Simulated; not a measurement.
**C₄H₁₀FGa: a changed input and its effect**

System: C₄H₁₀FGa, SMILES C[CH2][Ga]([F])[CH2]C.
Method of the first run: RKS B2PLYP (frozen core)/def2-TZVPP.

The geometry comes from this level: PBE0-D4/def2-TZVP. Text and figures count atoms from 1; the logs count them from 0 in places.

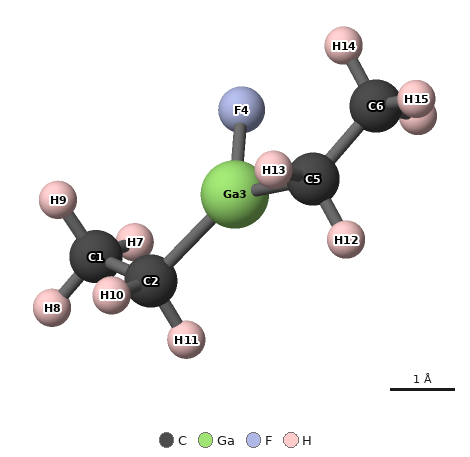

**Figure 1.** The structure (ball-and-stick view, seen at a tilt; atoms are numbered from 1 in the order of the input). Sticks mark near contacts.

## The input, the first run
```yaml
crystal:
  periodic: [false, false, false]
  atoms:
    - {symbol: C, position_ang: [-1.300378, 2.140426, -1.567080]}
    - {symbol: C, position_ang: [-1.538207, 1.036985, -0.542410]}
    - {symbol: Ga, position_ang: [0.071459, 0.019951, -0.050193]}
    - {symbol: F, position_ang: [1.466388, 0.419384, -1.078627]}
    - {symbol: C, position_ang: [0.506113, -1.332627, 1.309602]}
    - {symbol: C, position_ang: [1.876660, -1.979295, 1.142670]}
    - {symbol: H, position_ang: [-0.864041, 1.747353, -2.487264]}
    - {symbol: H, position_ang: [-2.232698, 2.648919, -1.830154]}
    - {symbol: H, position_ang: [-0.608057, 2.896828, -1.191250]}
    - {symbol: H, position_ang: [-1.976867, 1.438891, 0.377472]}
    - {symbol: H, position_ang: [-2.270834, 0.311165, -0.914984]}
    - {symbol: H, position_ang: [-0.290109, -2.085018, 1.303081]}
    - {symbol: H, position_ang: [0.425054, -0.839084, 2.285444]}
    - {symbol: H, position_ang: [2.675543, -1.235374, 1.148519]}
    - {symbol: H, position_ang: [2.080856, -2.695160, 1.944429]}
    - {symbol: H, position_ang: [1.956222, -2.515841, 0.194744]}
basis:
  gaussian: {orbitals: def2-TZVPP}
hamiltonian: {xc: {name: B2PLYP}}
```

Launched with:
```bash
dft run in.yaml --threads 4 --pin off --events-out ev --progress --plain --max-ram 11315MiB
```

Hardware: 4 threads of Arm Neoverse V2, 23 GiB of memory available, shared host.

## Output (the first run)
```
Functional definition: B2PLYP
  parameter a = 0.53
  parameter c = 0.27
  exchange = (1 - a)*b88_x + a*exact_x
  correlation = (1 - c)*lyp_c + c*(mp2_os + mp2_ss)
2032 factors; integrals over basis functions are off by at most 1.2e-3 eV
mean field evaluation 1: about -59373.6366 eV, gradient 7.2e1 eV
mean field evaluation 2: about -59373.7341 eV, gradient 7.2e1 eV
mean field evaluation 4: about -59384.3527 eV, gradient 9.3e0 eV
mean field evaluation 8: about -59384.4719 eV, gradient 6.2e-1 eV
mean field evaluation 16: about -59384.4725 eV, gradient 1.2e-4 eV
mean field -59384.47252085 eV, -2182.3391129002 hartree, gradient 7.1e-6 eV, S^2 0.000000; 0 other end points of the search recorded, 0 dependent functions left out
14 core orbitals not correlated: weight in the atoms' cores, before any rotation towards them, 1.000 or more for the frozen orbitals, at most 0.000 for the correlated occupied ones
reference -59384.47274067 eV, -2182.3391209782 hartree; 23, 23 occupied and 306, 306 virtual orbitals, 2032 factors
second order -39.14688078 eV of doubles, -0.00000000 eV of singles
Total energy: -59395.04239848 eV, -2182.7275487383 hartree
```

The input of the second run differs as follows (lines with − go, lines with + come):
```diff
-  gaussian: {orbitals: def2-TZVPP}
-hamiltonian: {xc: {name: B2PLYP}}
+  gaussian: {orbitals: def2-TZVPD}
+hamiltonian: {xc: {name: SVWN5}}
+output: {forces: true}
```

How does the second run compare with the first run?

The total energies belong to different models, so their difference says nothing on which is more stable or more accurate. The functional changes from B2PLYP to SVWN5. The basis functions go from 343 to 332. On the same kind of shared host the second run took about 0.26 times as long.

## Output (the second run)
```
Functional definition: SVWN5
  exchange = slater_x
  correlation = vwn5_c
1779 factors; their error is unknown
mean field evaluation 1: about -59240.6242 eV, gradient 1.2e2 eV
mean field evaluation 2: about -59146.1767 eV, gradient 2.2e2 eV
mean field evaluation 4: about -59269.7371 eV, gradient 1.7e1 eV
mean field evaluation 8: about -59270.2477 eV, gradient 8.8e-2 eV
mean field evaluation 16: about -59270.1749 eV, gradient 7.0e-4 eV
mean field -59270.17488794 eV, -2178.1387523642 hartree, gradient 3.5e-5 eV, S^2 0.000000; 0 other end points of the search recorded, 0 dependent functions left out
the calculation of the forces begins
reference -59270.17494886 eV, -2178.1387546031 hartree; 37, 37 occupied and 295, 295 virtual orbitals, 1779 factors
Total energy: -59270.17494886 eV, -2178.1387546031 hartree
Atom 0 at    -1.300378     2.140426    -1.567080 Å, force    -0.047960    -0.430867     0.397820 eV/Å
Atom 1 at    -1.538207     1.036985    -0.542410 Å, force     0.532187     0.192802    -0.305193 eV/Å
Atom 2 at     0.071459     0.019951    -0.050193 Å, force    -0.127960    -0.034756     0.095585 eV/Å
Atom 3 at     1.466388     0.419384    -1.078627 Å, force    -0.161392    -0.046462     0.118585 eV/Å
Atom 4 at     0.506113    -1.332627     1.309602 Å, force     0.467899     0.088853    -0.434051 eV/Å
Atom 5 at     1.876660    -1.979295     1.142670 Å, force    -0.524692     0.269731     0.024525 eV/Å
Atom 6 at    -0.864041     1.747353    -2.487264 Å, force     0.134041    -0.108958    -0.249438 eV/Å
Atom 7 at    -2.232698     2.648919    -1.830154 Å, force    -0.249497     0.127323    -0.064222 eV/Å
Atom 8 at    -0.608057     2.896828    -1.191250 Å, force     0.192226     0.197845     0.094392 eV/Å
Atom 9 at    -1.976867     1.438891     0.377472 Å, force    -0.078082     0.076034     0.264564 eV/Å
Atom 10 at    -2.270834     0.311165    -0.914984 Å, force    -0.157638    -0.222410    -0.081423 eV/Å
Atom 11 at    -0.290109    -2.085018     1.303081 Å, force    -0.231398    -0.164106    -0.035026 eV/Å
Atom 12 at     0.425054    -0.839084     2.285444 Å, force    -0.039530     0.166331     0.226901 eV/Å
Atom 13 at     2.675543    -1.235374     1.148519 Å, force     0.218910     0.208999    -0.012126 eV/Å
Atom 14 at     2.080856    -2.695160     1.944429 Å, force     0.046075    -0.185291     0.214916 eV/Å
Atom 15 at     1.956222    -2.515841     0.194744 Å, force     0.026812    -0.135068    -0.255807 eV/Å
Dipole moment:    -0.449662    -0.128779     0.331495 e Å
```

## The two runs side by side

```tsv
quantity	the first run	the second run
outcome	converged	converged
total energy (hartree)	−2182.727549	−2178.138755
basis functions	343	332
dipole moment (D)	–	2.75
largest force (eV/Å)	–	0.644
wall time (shared host)	15 s	3.9 s
```
